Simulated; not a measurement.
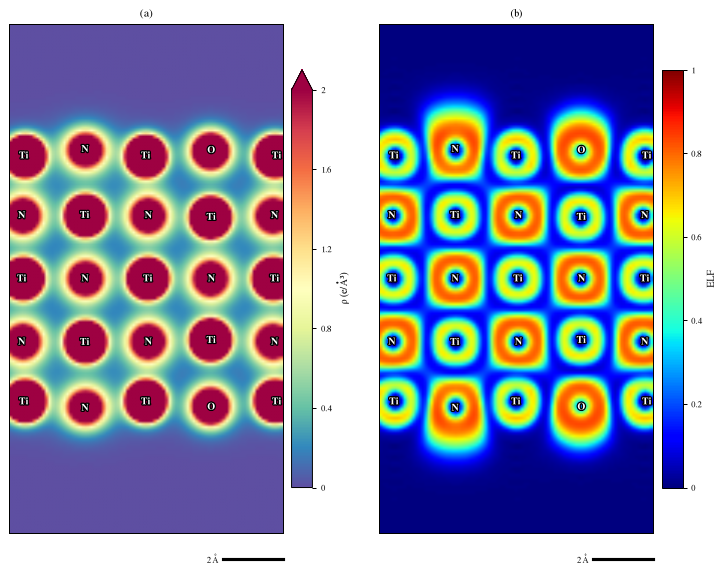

The picture shows: Ti₁₀N₉O (slab). (a) valence electron density; (b) ELF on the (11̄0) plane of the calculation cell, a cut from vacuum to vacuum.

Computed without spin polarisation.

These are results of DFT PBE, scalar-relativistic, plane waves, PAW, not measurements.

In a PAW calculation such maps are meaningful between the atoms, not at the nuclei.

Question: Interpret the plot.

Answer: Atoms in the plane: Ti, O and N.
Ti–N (2.01 Å): ρ is about 0.67 e/Å³ halfway; the ELF peaks at about 0.80 in the valence shell of N, 0.6 Å from its nucleus, and is about 0.25 at the midpoint: no shared electron pair shows on this line.
Ti–O (2.20 Å): the density is about 0.37 e/Å³ at the midpoint; the ELF peaks at about 0.80 in the valence shell of O, 0.6 Å from its nucleus, and is about 0.10 at the midpoint: no localised pair shows between them.
Ti–Ti (2.86 Å): ρ is about 0.22 e/Å³ halfway; the ELF is about 0.20 at the midpoint; no localised pair shows between them.
Ti–N (2.06 Å): ρ at the midpoint is about 0.59 e/Å³; the ELF peaks at about 0.80 in the valence shell of N, 0.6 Å from its nucleus, and is about 0.20 at the midpoint; no shared electron pair shows on this line.
Ti–N (2.11 Å): the density is about 0.51 e/Å³ at the midpoint; the ELF peaks at about 0.80 in the valence shell of N, 0.7 Å from its nucleus, and is about 0.20 at the midpoint (no shared electron pair shows on this line).
The density dies away to nearly zero in the vacuum.
The features right at Ti lie inside the PAW spheres, where the map follows smoothed inner orbitals and isn't to be read closely.

Timing: the PBE relaxation behind this (40 atoms in its input) took 4.1 min of wall time on 4 threads of Intel Xeon 6975P-C (Granite Rapids), with a peak memory of 3.8 GiB. Launch command: `dft run input.yaml --threads 4 --pin off --max-ram 14336MiB --backend cpu --events-out ev --progress --plain --runs-dir out`. The host was shared, so the time is rough. The program was a development build.
